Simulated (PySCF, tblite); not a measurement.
# C3H4BBrF radical: geometry, infrared bands and EPR parameters

Wanted: the infrared bands and EPR parameters of C3H4BBrF radical (`B[C@@H]1[C](F)[C@H]1Br`), by calculation.

Programs: tblite 0.8.0 and PySCF 2.14.0, with density-fitted response routines of our own. Each step states its level of theory. These are calculated values for one molecule in the gas phase, unless marked as measured. Atoms count from 0, in the outputs and in this text.

## 1. The molecule as given

10 atoms, charge 0, multiplicity 2; geometry from: force field or distance geometry start.

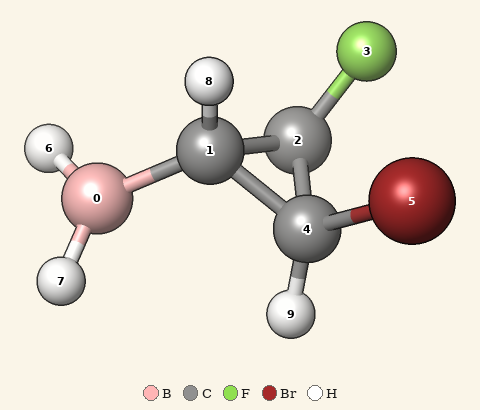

The starting geometry (boron pink, carbon grey, fluorine green, bromine red, hydrogen white), atoms numbered; sticks join atoms by distance.

## 2. Relaxing the molecule with GFN2-xTB

The job: settings as JSON, then the geometry in Å.

```
{"job": {"kind": "relax", "xc": "GFN2-xTB", "basis": "xTB"}, "charge": 0, "multiplicity": 2}
B      1.499700    -0.726500     0.091700
C      0.324300     0.362600    -0.004000
C     -0.770600     0.068400     1.010700
F     -1.351200     1.265500     1.429300
C     -1.014400    -0.158400    -0.474900
Br    -2.075600     1.190500    -1.406400
H      2.129600    -0.825100     1.077600
H      1.761000    -1.381100    -0.845200
H      0.561400     1.435100    -0.120800
H     -1.055300    -1.226400    -0.780600
```

The run is started by

```bash
$ OMP_NUM_THREADS=1 python probes_run.py task.json out
```

One launch serves the whole session: the jobs run in the order shown.

Standard output:

```text
step      E/eV     max force
  0    -499.52763    3.305
  1    -499.75715    1.625
  2    -499.87048    0.867
  3    -499.89844    0.661
  4    -499.95333    0.446
  5    -499.97094    0.418
  6    -499.98962    0.340
  7    -500.00164    0.370
  8    -500.01497    0.289
  9    -500.02256    0.221
 10    -500.02792    0.178
 11    -500.03142    0.178
 12    -500.03434    0.149
 13    -500.03700    0.146
 14    -500.03906    0.124
 15    -500.04110    0.152
 16    -500.04385    0.189
 17    -500.04703    0.176
 18    -500.05023    0.199
 19    -500.05350    0.158
 20    -500.05683    0.151
 21    -500.05990    0.151
 22    -500.06235    0.142
 23    -500.06404    0.137
 24    -500.06561    0.137
 25    -500.06765    0.161
 26    -500.06989    0.151
 27    -500.07216    0.180
 28    -500.07462    0.167
 29    -500.07760    0.162
 30    -500.08109    0.189
 31    -500.08450    0.158
 32    -500.08741    0.136
 33    -500.09013    0.148
 34    -500.09278    0.197
 35    -500.09501    0.178
 36    -500.09834    0.161
 37    -500.10303    0.267
 38    -500.10671    0.249
 39    -500.11410    0.293
 40    -500.12169    0.235
 41    -500.12400    0.447
 42    -500.13583    0.260
 43    -500.14351    0.336
 44    -500.16333    0.545
 45    -500.17916    0.292
 46    -500.18681    0.262
 47    -500.19274    0.236
 48    -500.19571    0.164
 49    -500.19879    0.155
 50    -500.20247    0.162
 51    -500.20568    0.172
 52    -500.20875    0.213
 53    -500.21126    0.157
 54    -500.21313    0.074
 55    -500.21348    0.060
 56    -500.21376    0.044
 57    -500.21407    0.056
 58    -500.21449    0.069
 59    -500.21486    0.055
 60    -500.21511    0.042
 61    -500.21534    0.048
 62    -500.21561    0.050
 63    -500.21584    0.033
 64    -500.21596    0.023
 65    -500.21602    0.033
 66    -500.21608    0.037
 67    -500.21616    0.031
 68    -500.21625    0.031
 69    -500.21631    0.037
 70    -500.21636    0.034
 71    -500.21640    0.022
 72    -500.21642    0.009
```

Hardware: 1 thread of Intel Xeon at 2.50GHz, shared host.

Step by step: (not every step is listed)

| step | energy from step 0 (eV) | largest force (eV/Å) |
| --- | --- | --- |
| 0 | 0.0000 | 3.3050 |
| 1 | -0.2295 | 1.6246 |
| 2 | -0.3428 | 0.8667 |
| 3 | -0.3708 | 0.6612 |
| 4 | -0.4257 | 0.4463 |
| 5 | -0.4433 | 0.4181 |
| 6 | -0.4620 | 0.3397 |
| 7 | -0.4740 | 0.3699 |
| 8 | -0.4873 | 0.2893 |
| 13 | -0.5094 | 0.1455 |
| 18 | -0.5226 | 0.1987 |
| 23 | -0.5364 | 0.1374 |
| 28 | -0.5470 | 0.1666 |
| 33 | -0.5625 | 0.1481 |
| 38 | -0.5791 | 0.2492 |
| 43 | -0.6159 | 0.3361 |
| 48 | -0.6681 | 0.1637 |
| 53 | -0.6836 | 0.1570 |
| 58 | -0.6869 | 0.0689 |
| 63 | -0.6882 | 0.0335 |
| 67 | -0.6885 | 0.0313 |
| 68 | -0.6886 | 0.0306 |
| 69 | -0.6887 | 0.0368 |
| 70 | -0.6887 | 0.0337 |
| 71 | -0.6888 | 0.0218 |
| 72 | -0.6888 | 0.0092 |

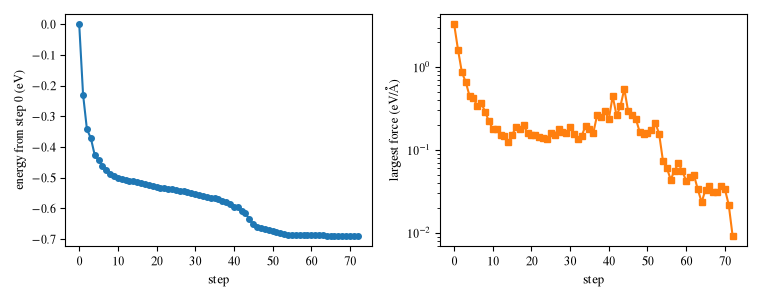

Energy and largest force along the relaxation.

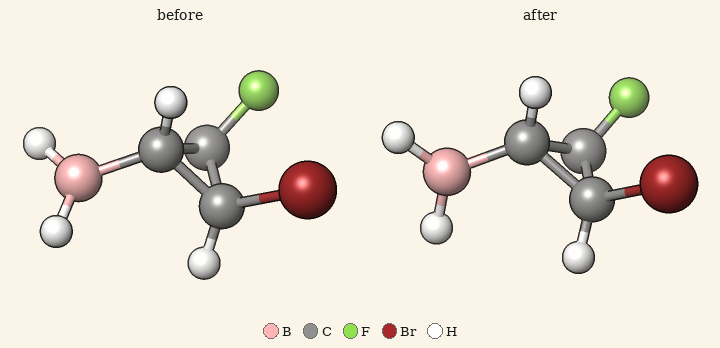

Before and after, at one scale.

Distances of close pairs at the start and the end, largest changes first:

| bond | before (Å) | after (Å) | change (Å) |
| --- | --- | --- | --- |
| C2–C4 | 1.522 | 1.433 | -0.089 |
| C2–F3 | 1.395 | 1.334 | -0.061 |
| B0–C1 | 1.605 | 1.544 | -0.061 |
| C1–C4 | 1.512 | 1.564 | +0.052 |
| C1–C2 | 1.522 | 1.485 | -0.036 |
| C4–H9 | 1.112 | 1.079 | -0.033 |
| C1–H8 | 1.105 | 1.090 | -0.014 |
| B0–H6 | 1.174 | 1.166 | -0.008 |

The next job starts from the end point, and lists it.

## 3. Harmonic vibrations with GFN2-xTB

The job: settings as JSON, then the geometry in Å.

```
{"job": {"kind": "ir", "xc": "GFN2-xTB", "basis": "xTB"}, "charge": 0, "multiplicity": 2}
B      1.519973    -0.697093     0.108702
C      0.349999     0.309249     0.169650
C     -0.917649     0.029821     0.891456
F     -1.541831     0.899766     1.686973
C     -0.994929    -0.061063    -0.537007
Br    -1.857169     1.309847    -1.623747
H      2.616100    -0.301704     0.142483
H      1.289175    -1.838056     0.028207
H      0.599527     1.370321     0.145787
H     -1.054313    -1.016435    -1.035033
```

Standard output:

```text
mode    cm-1     km/mol
  1     110.1      1.47
  2     130.3      0.49
  3     200.8      1.97
  4     217.6      4.35
  5     283.2      2.97
  6     359.6      9.68
  7     471.5      4.58
  8     600.3      1.50
  9     728.7     24.95
 10     792.5     22.62
 11     825.7    119.82
 12     914.4     24.71
 13     981.2     92.71
 14    1008.1     40.75
 15    1024.5     11.38
 16    1109.9     34.02
 17    1168.6     91.20
 18    1188.3     50.70
 19    1230.3     88.01
 20    1453.5    168.29
 21    2665.1     87.29
 22    2711.7     91.38
 23    2968.4     13.38
 24    3068.6      2.48
```

Hardware: 1 thread of Intel Xeon at 2.50GHz, shared host.

Which atoms move in the most intense modes:

| cm⁻¹ | km/mol | atoms |
| --- | --- | --- |
| 826 | 119.8 | H6 32 %, H7 30 %, B0 24 % |
| 981 | 92.7 | C2 35 %, C4 25 %, C1 15 % |
| 1169 | 91.2 | H9 71 % |
| 1188 | 50.7 | H8 32 %, H6 28 %, H7 20 %, B0 18 % |
| 1230 | 88.0 | H8 46 %, C1 20 %, B0 11 %, H7 10 % |
| 1454 | 168.3 | C2 59 %, C4 18 %, C1 15 % |
| 2665 | 87.3 | H7 58 %, H6 38 % |
| 2712 | 91.4 | H6 55 %, H7 34 %, B0 11 % |

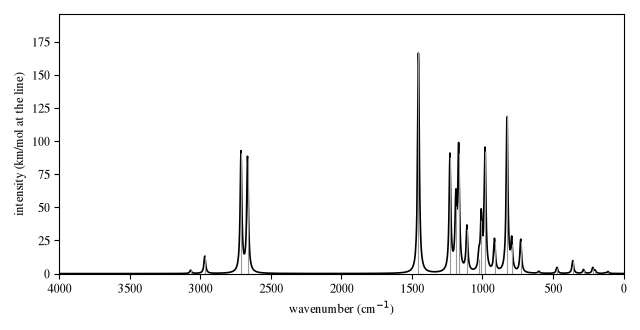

The infrared spectrum from these modes, unscaled. Lines are broadened to a width of 14 cm⁻¹ (Lorentzian).

## 4. EPR parameters: B3LYP/def2-TZVP-core+pcH-1

Same as in step 3 but for these lines:

```diff
@@ -1,2 +1,2 @@
-{"job": {"kind": "ir", "xc": "GFN2-xTB", "basis": "xTB"}, "charge": 0, "multiplicity": 2}
+{"job": {"kind": "epr", "basis": "pcH-1"}, "charge": 0, "multiplicity": 2}
 B      1.519973    -0.697093     0.108702
```

Method: UKS B3LYP, def2-TZVP-core on Br, pcH-1 on B C F H, non-relativistic, mean-field spin-orbit, GIAO.

Standard output:

```text
UKS, coarse grid
  cycle   1  E = -2815.42236177  |g| = 1.59e+00
  cycle   2  E = -2815.38231798  |g| = 7.30e-01
  cycle   3  E = -2815.41105691  |g| = 5.23e-01
  cycle   4  E = -2815.49770557  |g| = 1.15e-01
  cycle   5  E = -2815.50104067  |g| = 2.49e-02
  cycle   6  E = -2815.50129868  |g| = 1.00e-02
  cycle   7  E = -2815.50135347  |g| = 2.30e-03
  cycle   8  E = -2815.50135949  |g| = 1.28e-03
  cycle   9  E = -2815.50136051  |g| = 4.39e-04
UKS, final grid
  cycle   1  E = -2815.50139644  |g| = 5.31e-04
  cycle   2  E = -2815.50139632  |g| = 7.24e-04
  cycle   3  E = -2815.50139657  |g| = 6.68e-05
  cycle   4  E = -2815.50139657  |g| = 3.58e-05
  cycle   5  E = -2815.50139657  |g| = 1.35e-05
E = -2815.50139657 Eh   <S^2> = 0.7539 (exact 0.7500)
g shifts (ppm)      1          2          3
  rmc          -209       -209       -209
  gc             26         19         -6
  oz_so       -1223      10610      17993
  total       -1404      10421      17780
hyperfine (MHz)  atom isotope    a_iso     a_fc   dipolar eigenvalues
    0   11B      29.82      29.85     -5.34     -3.51      8.85
    1   13C      11.17      11.22     -9.90     -4.99     14.89
    2   13C     454.93     454.81    -68.07    -62.79    130.86
    3   19F     214.06     212.46   -227.02   -200.19    427.21
    4   13C      33.29      33.10     -7.91     -0.40      8.31
    5  79Br      -2.07      -7.12    -60.24    -35.30     95.54
    6    1H       4.87       4.87     -2.59     -1.54      4.13
    7    1H      -2.08      -2.08     -3.68     -2.22      5.90
    8    1H      34.91      34.91     -5.92     -1.85      7.77
    9    1H      38.88      38.86     -7.20     -3.24     10.43
```

It took 3.8 min on 1 thread of Intel Xeon at 2.50GHz, shared host; peak memory 0.99 GiB.

Principal g values 2.00092, 2.01274, 2.02010; g(iso) = 2.01125, against 2.00232 for a free electron.

Mean a(iso) over the nuclei that a row names, and the largest dipolar term of the row (other rows stand at the frozen geometry):

| nuclei | isotope | a(iso) (MHz) | a(iso) (G, at g = 2.0023) | largest dipolar term (MHz) |
| --- | --- | --- | --- | --- |
| C2 | 13C | 454.9 | 162.3 | 130.9 |
| F3 | 19F | 214.1 | 76.4 | 427.2 |
| H9 | 1H | 38.9 | 13.9 | 10.4 |
| H8 | 1H | 34.9 | 12.5 | 7.8 |
| C4 | 13C | 33.3 | 11.9 | 8.3 |
| B0 | 11B | 29.8 | 10.6 | 8.9 |
| C1 | 13C | 11.2 | 4.0 | 14.9 |
| Br5 | 79Br | -2.1 | -0.7 | 95.5 |
| H6, H7 | 1H | 1.4 | 0.5 | 5.9 |

Mulliken spin populations:

| atom | value (e) |
| --- | --- |
| B0 | 0.04 |
| C1 | 0.04 |
| C2 | 0.79 |
| F3 | 0.07 |
| C4 | -0.01 |
| Br5 | 0.04 |
| H6 | 0.00 |
| H7 | 0.00 |
| H8 | 0.02 |
| H9 | 0.01 |

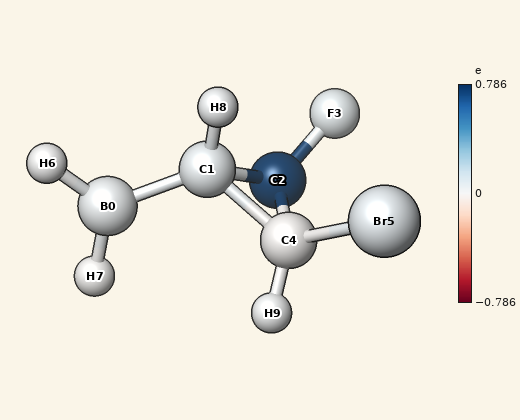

Mulliken spin populations, as colours on the atoms.

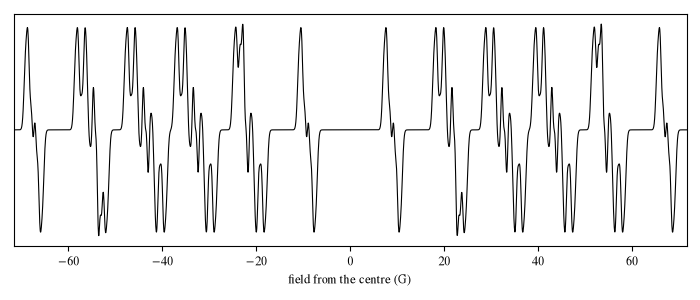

First-order isotropic spectrum (first derivative, main isotopes with spin only, couplings over 0.8 MHz, Gaussian width 0.3 G; couplings of the frozen geometry, rotation of groups not averaged beyond the rows shown).

The fields below are evaluated on a grid from the run's orbitals.

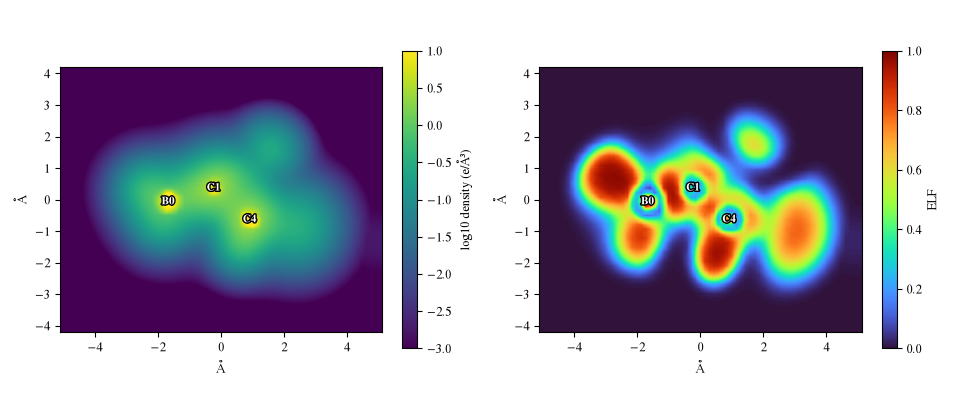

Density (left) and ELF (right) in a plane through or near 3 of the atoms.

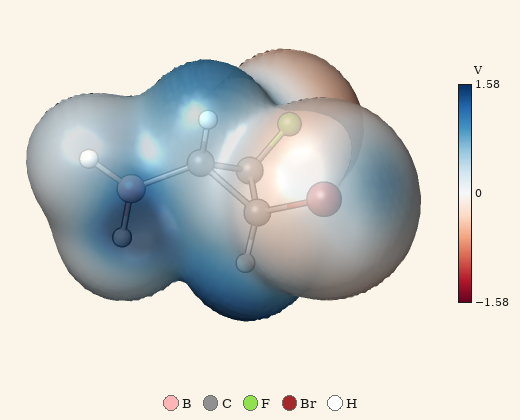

The potential that a unit positive charge feels on the 0.002 e/bohr³ surface, from -0.56 V near F3 to 1.58 V near B0.

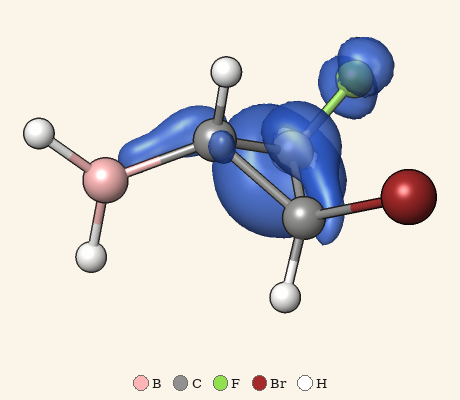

Spin density at ±0.05 e/Å³ (alpha excess blue, beta excess red).

## 5. Results

| quantity | value |
| --- | --- |
| strongest single infrared mode (GFN2-xTB) | 1454 cm⁻¹, 168 km/mol |
| zero-point energy (GFN2-xTB) | 37.5 kcal/mol |
| g(iso) (B3LYP) | 2.01125 |
| ⟨S²⟩ | 0.754 (exact 0.75) |
| largest a(iso) (averaged by class) | 13C on C2, 454.9 MHz |
| surface potential, least and greatest | -0.56 V and 1.58 V |

Over 72 steps the energy fell by 0.689 eV; of the close pairs, C2–C4 changed most, 1.522 to 1.433 Å. No mode is imaginary among the 24: a minimum at this level. The strongest single mode, at 1454 cm⁻¹, moves mainly C2. Unscaled tight-binding wavenumbers are off by several per cent, some by more. Its intensities can rank the bands wrongly. Most of the unpaired spin sits on C2 (0.79 e). The isotropic g lies 8.9 ppt above the free-electron value. The hyperfine terms hold no scalar relativity, which the heavier nuclei need.
